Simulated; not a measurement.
# Nudged elastic band, with input and output: SiN$_{2}$H$_{5}$Cl

- system: SiN$_{2}$H$_{5}$Cl
- method: RKS PBE-D4/6-31G*

It belongs to a series of runs on one base structure; here: band between the two ends. Figures and captions count atoms from 1; the log counts them from 0 in places.

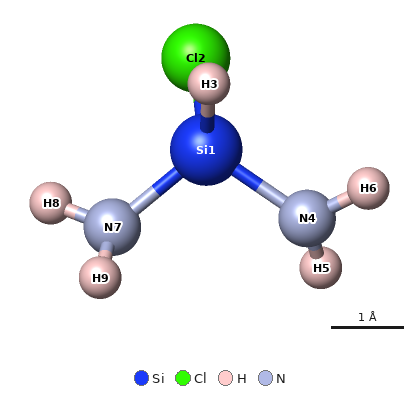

**Figure 1.** The input geometry (ball-and-stick view, seen at a tilt; atoms are numbered from 1 in the order of the input). Bond lengths as drawn: Cl–Si 2.11 Å, H–N 1.02 Å, H–Si 1.50 Å and N–Si 1.72 to 1.73 Å.

The input:
```yaml
crystal:
  periodic: [false, false, false]
  atoms:
    - { symbol: Si, position_ang: [0.121679, 0.003394, -0.049297] }
    - { symbol: Cl, position_ang: [0.301607, -0.110998, 2.045355] }
    - { symbol: H, position_ang: [1.534884, 0.103779, -0.535016] }
    - { symbol: "N", position_ang: [-0.682302, 1.375813, -0.70936] }
    - { symbol: H, position_ang: [-1.665978, 1.524421, -0.480387] }
    - { symbol: H, position_ang: [-0.179573, 2.260614, -0.782368] }
    - { symbol: "N", position_ang: [-0.84806, -1.369133, -0.440929] }
    - { symbol: H, position_ang: [-0.750358, -2.225696, 0.101996] }
    - { symbol: H, position_ang: [-1.047201, -1.562195, -1.422495] }
basis:
  gaussian: { orbitals: "6-31G*" }
hamiltonian:
  xc: pbe
  dispersion: d4
neb:
  order_check: false
  images: 7
  f_tol: 0.05
  max_iterations: 60
  final_atoms:
    - { symbol: Si, position_ang: [-0.17031021, -0.01346976, -0.14377796] }
    - { symbol: Cl, position_ang: [2.5946931, 0.01425908, 2.16993849] }
    - { symbol: H, position_ang: [1.5643743, -0.00580223, 1.29377751] }
    - { symbol: "N", position_ang: [-1.00259849, 1.34999089, -0.80895785] }
    - { symbol: H, position_ang: [-1.81539232, 1.34923312, -1.42935383] }
    - { symbol: H, position_ang: [-0.69065752, 2.29509695, -0.58896929] }
    - { symbol: "N", position_ang: [-1.05316602, -1.35310873, -0.79219347] }
    - { symbol: H, position_ang: [-1.86594501, -1.3298166, -1.41220219] }
    - { symbol: H, position_ang: [-0.77629982, -2.30638371, -0.56076241] }
  initial_path:
    images:
      - { positions_ang: [[0.121679, 0.003394, -0.049297], [0.301607, -0.110998, 2.045355], [1.534884, 0.103779, -0.535016], [-0.682302, 1.375813, -0.70936], [-1.665978, 1.524421, -0.480387], [-0.179573, 2.260614, -0.782368], [-0.84806, -1.369133, -0.440929], [-0.750358, -2.225696, 0.101996], [-1.047201, -1.562195, -1.422495]] }
      - { positions_ang: [[0.09153191, 0.00244873, -0.03736048], [0.54641586, -0.08344931, 2.02039627], [1.56553383, 0.07704919, -0.37399419], [-0.72576856, 1.40326934, -0.6833437], [-1.71887794, 1.50132649, -0.58117032], [-0.21827793, 2.29680379, -0.75650004], [-0.85136686, -1.39798874, -0.48133799], [-0.9113712, -2.19410047, 0.09570038], [-0.9931211, -1.60536002, -1.47489093]] }
      - { positions_ang: [[0.06138481, 0.00150346, -0.02542397], [0.79122472, -0.05590062, 1.99543755], [1.59618367, 0.05031937, -0.21297238], [-0.76923512, 1.43072568, -0.65732741], [-1.77177788, 1.47823199, -0.68195365], [-0.25698285, 2.33299359, -0.73063209], [-0.85467372, -1.42684449, -0.52174697], [-1.07238441, -2.16250494, 0.08940477], [-0.93904121, -1.64852503, -1.52728685]] }
      - { positions_ang: [[0.03123772, 0.00055818, -0.01348745], [1.03603357, -0.02835194, 1.97047882], [1.6268335, 0.02358956, -0.05195057], [-0.81270167, 1.45818202, -0.63131111], [-1.82467782, 1.45513748, -0.78273697], [-0.29568778, 2.36918338, -0.70476413], [-0.85798059, -1.45570023, -0.56215596], [-1.23339761, -2.13090941, 0.08310915], [-0.88496131, -1.69169005, -1.57968278]] }
      - { positions_ang: [[0.00109062, -0.00038709, -0.00155093], [1.28084243, -0.00080325, 1.94552009], [1.65748333, -0.00314026, 0.10907124], [-0.85616823, 1.48563836, -0.60529482], [-1.87757776, 1.43204297, -0.88352029], [-0.3343927, 2.40537318, -0.67889618], [-0.86128745, -1.48455597, -0.60256495], [-1.39441082, -2.09931388, 0.07681353], [-0.83088142, -1.73485507, -1.6320787]] }
      - { positions_ang: [[-0.04175959, -0.00365775, -0.03710769], [1.6093051, 0.00296233, 2.00162469], [1.63420607, -0.00380575, 0.40524781], [-0.8927758, 1.45172649, -0.65621058], [-1.8620314, 1.41134051, -1.01997868], [-0.42345891, 2.37780412, -0.65641445], [-0.90925709, -1.45169416, -0.64997208], [-1.51229437, -1.90693956, -0.2954404], [-0.81723602, -1.87773723, -1.36424963]] }
      - { positions_ang: [[-0.08460979, -0.00692842, -0.07266445], [1.93776777, 0.00672791, 2.05772929], [1.61092881, -0.00447124, 0.70142437], [-0.92938336, 1.41781463, -0.70712633], [-1.84648504, 1.39063805, -1.15643706], [-0.51252511, 2.35023506, -0.63393273], [-0.95722674, -1.41883235, -0.69737921], [-1.63017791, -1.71456524, -0.66769433], [-0.80359062, -2.02061939, -1.09642056]] }
      - { positions_ang: [[-0.12746, -0.01019909, -0.1082212], [2.26623043, 0.0104935, 2.11383389], [1.58765155, -0.00513673, 0.99760094], [-0.96599092, 1.38390276, -0.75804209], [-1.83093868, 1.36993558, -1.29289545], [-0.60159132, 2.32266601, -0.61145101], [-1.00519638, -1.38597054, -0.74478634], [-1.74806146, -1.52219092, -1.03994826], [-0.78994522, -2.16350155, -0.82859148]] }
      - { positions_ang: [[-0.17031021, -0.01346976, -0.14377796], [2.5946931, 0.01425908, 2.16993849], [1.5643743, -0.00580223, 1.29377751], [-1.00259849, 1.34999089, -0.80895785], [-1.81539232, 1.34923312, -1.42935383], [-0.69065752, 2.29509695, -0.58896929], [-1.05316602, -1.35310873, -0.79219347], [-1.86594501, -1.3298166, -1.41220219], [-0.77629982, -2.30638371, -0.56076241]] }
```

Run on 1 thread of Arm Neoverse V1, 24 GiB of memory available, shared host.

Launch command:
```bash
dft run input.yaml --threads 1 --pin off --max-ram 2048MiB --backend cpu --events-out ev --progress --plain --runs-dir out
```

Log:
```
Engine: dft, aarch64-unknown-linux-gnu
Functional definition: PBE
  parameter kappa = 0.804
  parameter beta = 0.06672455060314922
  exchange = pbe_x(kappa = kappa, mu = beta*pi^2/3)
  correlation = pbe_c(beta = beta)
1017 factors; their error is unknown
mean field evaluation 1: about -23437.4291 eV, gradient 8.2e1 eV
mean field evaluation 2: about -23393.0504 eV, gradient 1.5e2 eV
mean field evaluation 4: about -23450.4660 eV, gradient 9.0e0 eV
mean field evaluation 8: about -23450.6740 eV, gradient 2.6e-1 eV
mean field evaluation 16: about -23450.6161 eV, gradient 7.4e-5 eV
mean field -23450.61613358 eV, -861.7942475107 hartree, gradient 1.5e-5 eV, S^2 0.000000; 0 other end points of the search recorded, 0 dependent functions left out
the calculation of the forces begins
reference -23450.61616583 eV, -861.7942486956 hartree; 25, 25 occupied and 53, 53 virtual orbitals, 1017 factors
1017 factors; their error is unknown
mean field evaluation 32: about -23448.5987 eV, gradient 1.6e-3 eV
mean field -23448.59871399 eV, -861.7201087079 hartree, gradient 1.2e-5 eV, S^2 0.000000; 0 other end points of the search recorded, 0 dependent functions left out
[... from here on the field's lines of each further geometry are left out, up to the last ...]
NEB iter   1: max|band force component| = 3.736e1 eV/Å  barrier→ = 10.9647 eV  barrier← = 8.9128 eV  Δτ_max = 0.2000 Å  (258 SCF iters)
NEB iter   2: max|band force component| = 3.582e0 eV/Å  barrier→ = 3.5550 eV  barrier← = 1.5031 eV  Δτ_max = 0.1981 Å  (231 SCF iters)
NEB iter   3: max|band force component| = 2.461e0 eV/Å  barrier→ = 2.7824 eV  barrier← = 0.7305 eV  Δτ_max = 0.2000 Å  (222 SCF iters)
NEB iter   4: max|band force component| = 1.449e0 eV/Å  barrier→ = 2.5329 eV  barrier← = 0.4810 eV  Δτ_max = 0.1960 Å  (229 SCF iters)
NEB iter   5: max|band force component| = 6.438e-1 eV/Å  barrier→ = 2.4167 eV  barrier← = 0.3648 eV  Δτ_max = 0.1966 Å  (212 SCF iters)
NEB iter   6: max|band force component| = 8.858e-1 eV/Å  barrier→ = 2.4000 eV  barrier← = 0.3481 eV  Δτ_max = 0.1002 Å  (200 SCF iters)
NEB iter   7: max|band force component| = 1.396e0 eV/Å  barrier→ = 2.4259 eV  barrier← = 0.3740 eV  Δτ_max = 0.0506 Å  (204 SCF iters)
NEB iter   8: max|band force component| = 5.327e-1 eV/Å  barrier→ = 2.3426 eV  barrier← = 0.2907 eV  CI = image 5  Δτ_max = 0.1043 Å  (210 SCF iters)
NEB iter   9: max|band force component| = 4.994e-1 eV/Å  barrier→ = 2.3740 eV  barrier← = 0.3221 eV  CI = image 5  Δτ_max = 0.0502 Å  (208 SCF iters)
NEB iter  10: max|band force component| = 4.884e-1 eV/Å  barrier→ = 2.3886 eV  barrier← = 0.3367 eV  CI = image 5  Δτ_max = 0.1011 Å  (201 SCF iters)
NEB iter  11: max|band force component| = 3.864e-1 eV/Å  barrier→ = 2.4513 eV  barrier← = 0.3994 eV  CI = image 5  Δτ_max = 0.1000 Å  (207 SCF iters)
NEB iter  12: max|band force component| = 2.008e-1 eV/Å  barrier→ = 2.4744 eV  barrier← = 0.4224 eV  CI = image 5  Δτ_max = 0.0417 Å  (206 SCF iters)
NEB iter  13: max|band force component| = 9.681e-2 eV/Å  barrier→ = 2.4701 eV  barrier← = 0.4182 eV  CI = image 5  Δτ_max = 0.0380 Å  (201 SCF iters)
NEB iter  14: max|band force component| = 8.198e-2 eV/Å  barrier→ = 2.4679 eV  barrier← = 0.4160 eV  CI = image 5  Δτ_max = 0.0413 Å  (209 SCF iters)
NEB iter  15: max|band force component| = 6.942e-2 eV/Å  barrier→ = 2.4671 eV  barrier← = 0.4152 eV  CI = image 5  Δτ_max = 0.0257 Å  (192 SCF iters)
NEB iter  16: max|band force component| = 6.878e-2 eV/Å  barrier→ = 2.4666 eV  barrier← = 0.4146 eV  CI = image 5  Δτ_max = 0.0162 Å  (194 SCF iters)
the calculation of the forces begins
reference -23448.57674891 eV, -861.7193015063 hartree; 25, 25 occupied and 53, 53 virtual orbitals, 1017 factors
1017 factors; their error is unknown
mean field evaluation 1088: about -23448.2132 eV, gradient 2.9e-2 eV
mean field -23448.15718751 eV, -861.7038829094 hartree, gradient 1.9e-5 eV, S^2 0.000000; 1 other end points of the search recorded, 0 dependent functions left out
the calculation of the forces begins
reference -23448.15722166 eV, -861.7038841643 hartree; 25, 25 occupied and 53, 53 virtual orbitals, 1017 factors
NEB iter  17: max|band force component| = 2.929e-2 eV/Å  barrier→ = 2.4664 eV  barrier← = 0.4145 eV  CI = image 5  Δτ_max = 0.0000 Å  (390 SCF iters)
```

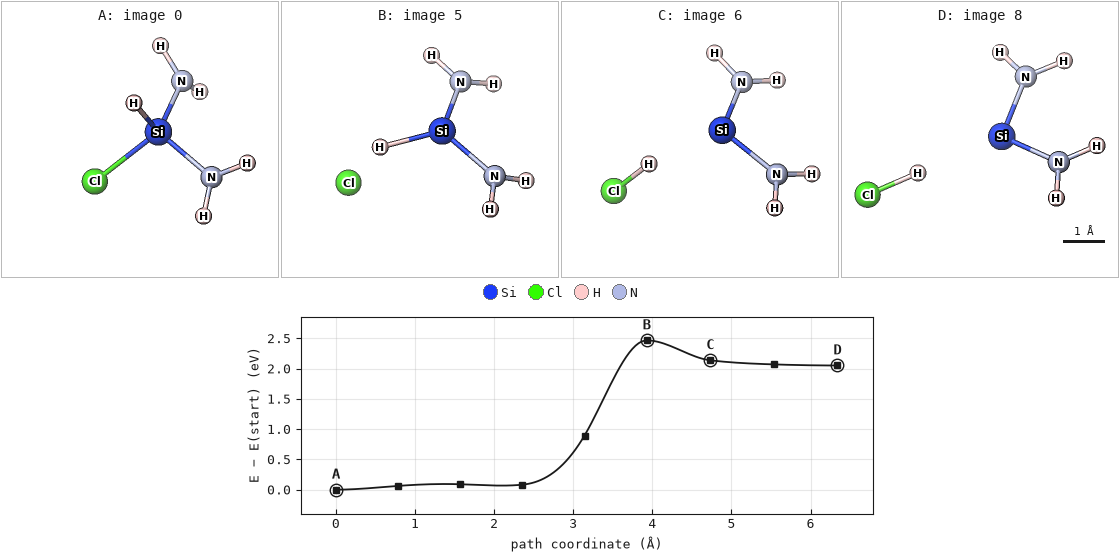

**Figure 2.** Images of the last band (counted from 0; ball-and-stick, seen at a tilt) above the energy along the path; the line is a cubic interpolation that uses the forces. The highest image is number 5, 2.466 eV above the start and 0.414 eV above the end (the climbing image); the end lies 2.052 eV above the start. The path is 6.34 Å long. The band converged in 17 iterations.

```
Total energy: -23448.34570770 eV, -861.7108108983 hartree
Atom 0 at     0.141283     0.003590    -0.612925 Å, force    -0.001659     0.010274     0.002298 eV/Å
Atom 1 at     1.412652     0.028023     1.947718 Å, force    -0.000897    -0.002713     0.000465 eV/Å
Atom 2 at     1.505105     0.006510     0.184406 Å, force     0.009871    -0.001350     0.002242 eV/Å
Atom 3 at    -0.851716     1.395095    -0.644721 Å, force     0.004540    -0.000822    -0.002320 eV/Å
Atom 4 at    -1.868373     1.383542    -0.562905 Å, force    -0.003178    -0.000519     0.002195 eV/Å
Atom 5 at    -0.453210     2.293880    -0.375597 Å, force    -0.004237     0.003002    -0.002549 eV/Å
Atom 6 at    -0.838852    -1.384991    -0.796566 Å, force    -0.007574    -0.013586    -0.005635 eV/Å
Atom 7 at    -1.846567    -1.414171    -0.638928 Å, force     0.004173     0.003968     0.000718 eV/Å
Atom 8 at    -0.415624    -2.311481    -0.772983 Å, force    -0.001039     0.001748     0.002587 eV/Å
Dipole moment:    -0.907565    -0.037024    -0.863235 e Å
this run last wrote the band of iteration 17 to [file]
```

The last band as extended XYZ (Å, eV, eV/Å):
```
9
Properties=species:S:1:pos:R:3:forces:R:3 image=0 energy=-23450.81205
Si    0.1217    0.0034   -0.0493   -0.0027   0.0046  -0.0075
Cl    0.3016   -0.1110    2.0454    0.0019  -0.0013  -0.0011
H     1.5349    0.1038   -0.5350    0.0008   0.0032   0.0036
N    -0.6823    1.3758   -0.7094    0.0009  -0.0129   0.0039
H    -1.6660    1.5244   -0.4804   -0.0076   0.0050  -0.0017
H    -0.1796    2.2606   -0.7824    0.0068  -0.0021   0.0012
N    -0.8481   -1.3691   -0.4409   -0.0021   0.0086   0.0013
H    -0.7504   -2.2257    0.1020    0.0034  -0.0045   0.0057
H    -1.0472   -1.5622   -1.4225   -0.0015  -0.0005  -0.0055
9
Properties=species:S:1:pos:R:3:forces:R:3 image=1 energy=-23450.74960
Si    0.1291    0.0128   -0.1226   -0.0030  -0.0007   0.0061
Cl    0.3972   -0.0943    1.9680   -0.0241  -0.0099   0.0080
H     1.5092    0.0185   -0.6988    0.0042   0.0149   0.0188
N    -0.6685    1.4403   -0.6684   -0.0007  -0.0037  -0.0104
H    -1.6857    1.4553   -0.5755   -0.0013   0.0063   0.0218
H    -0.2679    2.3585   -0.4699    0.0200   0.0001  -0.0422
N    -0.8646   -1.3456   -0.5301   -0.0030  -0.0026   0.0117
H    -1.0992   -1.9957    0.2191    0.0455  -0.0322   0.0163
H    -0.6649   -1.8498   -1.3943   -0.0376   0.0281  -0.0301
9
Properties=species:S:1:pos:R:3:forces:R:3 image=2 energy=-23450.72227
Si    0.1507    0.0182   -0.1598    0.0007  -0.0009  -0.0003
Cl    0.5595   -0.0115    1.9150    0.0144   0.0035  -0.0032
H     1.4841   -0.0849   -0.8226    0.0012  -0.0013  -0.0028
N    -0.6710    1.4716   -0.5965   -0.0031  -0.0002   0.0037
H    -1.6759    1.3956   -0.7557   -0.0005  -0.0046  -0.0031
H    -0.4292    2.3603   -0.1573   -0.0072  -0.0033   0.0100
N    -0.8304   -1.3330   -0.6203    0.0064   0.0012  -0.0028
H    -1.4364   -1.7529    0.0861   -0.0173   0.0165  -0.0214
H    -0.3667   -2.0635   -1.1615    0.0053  -0.0108   0.0199
9
Properties=species:S:1:pos:R:3:forces:R:3 image=3 energy=-23450.72941
Si    0.1986    0.0108   -0.1644    0.0365  -0.0026   0.0182
Cl    0.7655    0.0370    1.8796   -0.0850   0.0060   0.0004
H     1.5272   -0.0835   -0.8308   -0.0223  -0.0268  -0.0993
N    -0.7130    1.4286   -0.5262    0.0254   0.0231   0.0030
H    -1.6959    1.3286   -0.7762    0.0284  -0.0040  -0.0596
H    -0.5410    2.2995   -0.0275   -0.0143   0.0015   0.0735
N    -0.7521   -1.3326   -0.6874   -0.0158   0.0139   0.0066
H    -1.7045   -1.4487   -0.3395    0.0176  -0.0175   0.0641
H    -0.3001   -2.2397   -0.8001    0.0294   0.0063  -0.0068
9
Properties=species:S:1:pos:R:3:forces:R:3 image=4 energy=-23449.91725
Si    0.1530   -0.0018   -0.2099    0.0887  -0.0396   1.4369
Cl    1.1058   -0.0007    1.8780   -1.2512  -0.0625  -0.0934
H     1.5984    0.0190   -0.3961    0.2581  -0.0035  -1.7911
N    -0.8135    1.3831   -0.5859    0.1966  -0.0594   0.0884
H    -1.8340    1.3456   -0.5085    0.1917  -0.0893  -0.0216
H    -0.4722    2.3036   -0.3127    0.0298   0.0401   0.1008
N    -0.7794   -1.3562   -0.7566    0.2376   0.1024   0.1438
H    -1.7912   -1.3979   -0.6087    0.1661   0.0920   0.0332
H    -0.3822   -2.2947   -0.7720    0.0826   0.0198   0.1030
9
Properties=species:S:1:pos:R:3:forces:R:3 image=5 energy=-23448.34567
Si    0.1413    0.0036   -0.6129   -0.0017   0.0103   0.0023
Cl    1.4127    0.0280    1.9477   -0.0009  -0.0027   0.0005
H     1.5051    0.0065    0.1844    0.0099  -0.0014   0.0022
N    -0.8517    1.3951   -0.6447    0.0045  -0.0008  -0.0023
H    -1.8684    1.3835   -0.5629   -0.0032  -0.0005   0.0022
H    -0.4532    2.2939   -0.3756   -0.0042   0.0030  -0.0025
N    -0.8389   -1.3850   -0.7966   -0.0076  -0.0136  -0.0056
H    -1.8466   -1.4142   -0.6389    0.0042   0.0040   0.0007
H    -0.4156   -2.3115   -0.7730   -0.0010   0.0017   0.0026
9
Properties=species:S:1:pos:R:3:forces:R:3 image=6 energy=-23448.67442
Si    0.1574   -0.0154   -0.7578    0.0012   0.0037  -0.0367
Cl    1.8247    0.0620    2.1130    0.1149  -0.0008   0.0213
H     1.4895    0.0107    0.7732   -0.0001   0.0050   0.1218
N    -0.8964    1.3525   -0.7100   -0.0213  -0.0140  -0.0036
H    -1.9175    1.3635   -0.7013   -0.0188  -0.0047  -0.0116
H    -0.5022    2.2833   -0.5776   -0.0189  -0.0011  -0.0341
N    -0.9125   -1.3704   -0.8202   -0.0143   0.0018  -0.0089
H    -1.9327   -1.3725   -0.7747   -0.0174   0.0072  -0.0259
H    -0.5257   -2.3136   -0.8171   -0.0253   0.0028  -0.0223
9
Properties=species:S:1:pos:R:3:forces:R:3 image=7 energy=-23448.74240
Si    0.0576   -0.0411   -0.4906   -0.0033  -0.0014   0.0145
Cl    2.2709    0.0878    2.2420    0.0294  -0.0022   0.0051
H     1.5591    0.0074    1.0853    0.0052   0.0027   0.0131
N    -0.9485    1.3382   -0.7665   -0.0109   0.0013  -0.0022
H    -1.9291    1.3545   -1.0529   -0.0018  -0.0010  -0.0148
H    -0.5764    2.2763   -0.6233   -0.0046  -0.0021   0.0008
N    -1.0013   -1.3673   -0.8253   -0.0141  -0.0044  -0.0039
H    -1.9848   -1.3308   -1.1006    0.0073  -0.0006  -0.0150
H    -0.6628   -2.3250   -0.7406   -0.0072   0.0078   0.0024
9
Properties=species:S:1:pos:R:3:forces:R:3 image=8 energy=-23448.76014
Si   -0.1703   -0.0135   -0.1438   -0.0027  -0.0002  -0.0014
Cl    2.5947    0.0143    2.1699    0.0070  -0.0011   0.0053
H     1.5644   -0.0058    1.2938   -0.0055   0.0011  -0.0055
N    -1.0026    1.3500   -0.8090   -0.0200  -0.0015  -0.0133
H    -1.8154    1.3492   -1.4294    0.0222  -0.0009   0.0149
H    -0.6907    2.2951   -0.5890   -0.0028  -0.0048  -0.0014
N    -1.0532   -1.3531   -0.7922   -0.0179   0.0007  -0.0117
H    -1.8659   -1.3298   -1.4122    0.0228   0.0013   0.0150
H    -0.7763   -2.3064   -0.5608   -0.0032   0.0055  -0.0018
```

Key numbers:

```tsv
quantity	value
outcome	converged
highest image above the start	2.466 eV
highest image above the end	0.414 eV
wall time	5.2 min
peak memory	0.12 GiB
```

Remarks:

Whether the highest image is a saddle point, and of what order, was not checked.
